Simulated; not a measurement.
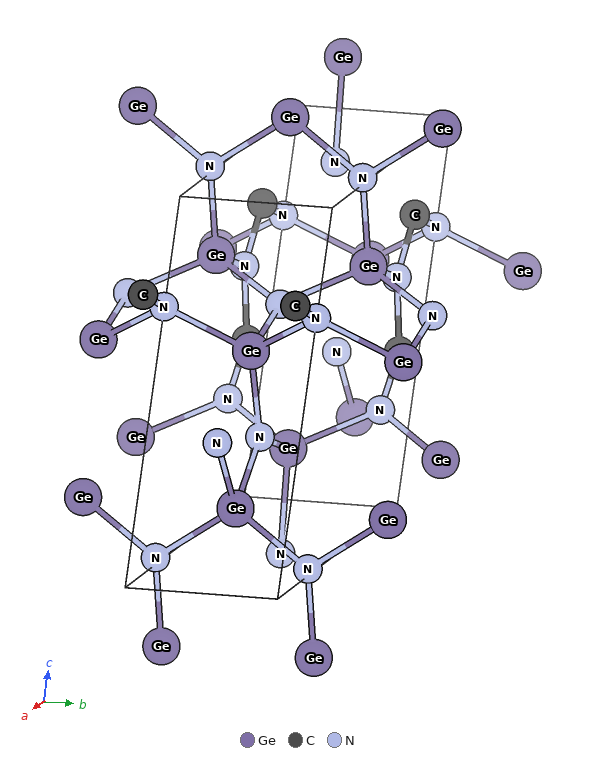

The crystal in a ball-and-stick representation, seen slightly off an axis. The frame is the conventional unit cell; atoms at its boundary are shown with their periodic copies. Atoms just outside the outline that bond to atoms inside are added.

Ge$_{2}$CN$_{4}$, space group Pm (No. 6), a = 7.313 Å, b = 2.924 Å, c = 7.394 Å, α = 90.00°, β = 116.96°, γ = 90.00°. The model was built from a structure type filled with these elements by a generator (whether the compound takes this form wasn't checked). Earlier steps of the study, as a rule a relaxation of our own, may have changed the cell and positions, so they can lie some per cent off the listed ones. A calculation with the program used it as input.

This one geometry was computed with an electronic-structure code (DFT, plane waves, PAW) at five levels of theory: HSE06, PBE with spin-orbit coupling, PBE, PBE0 and r2SCAN. It was relaxed beforehand with r2SCAN.

Question: Which level gives the highest pressure at this volume, and what does that say about its equilibrium volume?

Answer: Highest: PBE with spin-orbit coupling (6.5 GPa) and PBE (6.5 GPa), which points to the largest equilibrium volume. Lowest, with the smallest volume: HSE06 (-2.3 GPa) and PBE0 (-2.5 GPa). Levels within 0.5 GPa of each other can't be told apart.

Question: How does the band gap change with the level of theory?

Answer: PBE with spin-orbit coupling: a gap of 1.26 eV, indirect; PBE: a gap of 1.26 eV, indirect; r2SCAN: a gap of 1.52 eV, indirect; HSE06: a gap of 2.54 eV, indirect; PBE0: a gap of 3.28 eV, indirect, though the smallest direct gap is only 9 meV larger.

Question: Collect the results in a table.

Answer:
| level | cutoff (eV) | k-mesh of the run's cell | gap (eV) | pressure (GPa) |
| --- | --- | --- | --- | --- |
| HSE06 | 420 | 2×6×2 | 2.54 | -2.3 |
| PBE with spin-orbit coupling | 420 | 4×8×4 | 1.26 | 6.5 |
| PBE | 420 | 4×8×4 | 1.26 | 6.5 |
| PBE0 | 420 | 2×6×2 | 3.28 | -2.5 |
| r2SCAN | 500 | 4×8×4 | 1.52 | 0.0 |

Gaps are taken on the k-mesh, the band path or extra points of each run.

Run times: 5 timed runs behind this (inputs of 14 atoms) needed 4.8 to 46 s of wall time each (median 13 s), on one NVIDIA H100 GPU, with 2 threads of AMD EPYC 7R13 (Zen 3). For example: r2SCAN single point, 4.8 s; PBE band structure, 13 s; HSE06 single point, 42 s; PBE0 single point, 46 s. This isn't a like-for-like benchmark. The hosts were shared, so the times are rough. The program was a development build.
